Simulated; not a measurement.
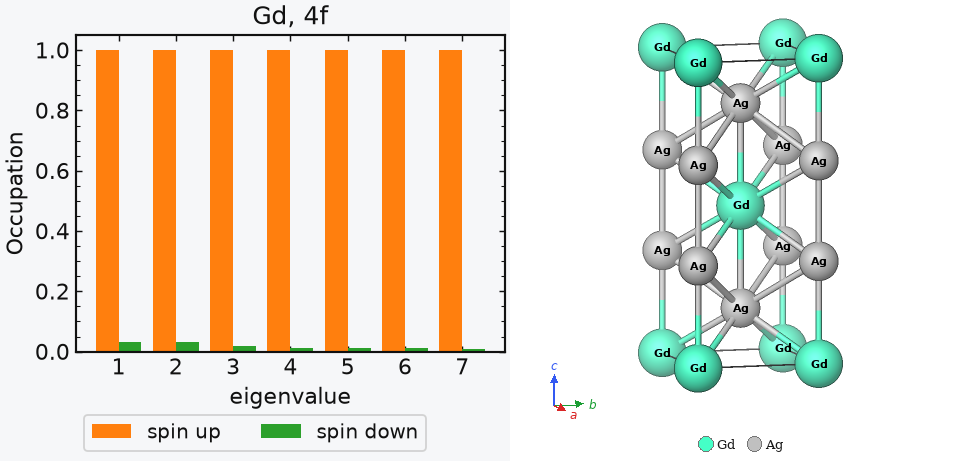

Eigenvalues of the local occupation matrix of the f shell (Löwdin-orthogonalised atomic projectors). The structure is drawn too.

System: GdAg₂, space group I4/mmm (No. 139), 3 atoms in the cell.

Method: DFT PBE, scalar-relativistic, plane waves, PAW, spin-polarised, 6×6×6 k mesh, Gaussian smearing of 0.1 eV.

> How many states of the shell are filled, counting eigenvalues over 0.6?

Counting eigenvalues over 0.6 as filled, Gd has 7 filled f states (f⁷), 7 up and 0 down; the eigenvalues sum to 7.1. The small eigenvalues come from mixing with neighbours' orbitals.

The run may have settled in a state above the lowest, so this need not be the ground state. The k mesh is coarse for this system. Spin-orbit coupling is left out, which matters for Gd. Open shells can settle in several states, and this one need not be the lowest.

The PBE single point behind this (3 atoms in its input) took 1.8 s on 8 threads of Intel Xeon 6975P-C (Granite Rapids), with a peak memory of 0.58 GiB. The host was shared, and the program was a development build.
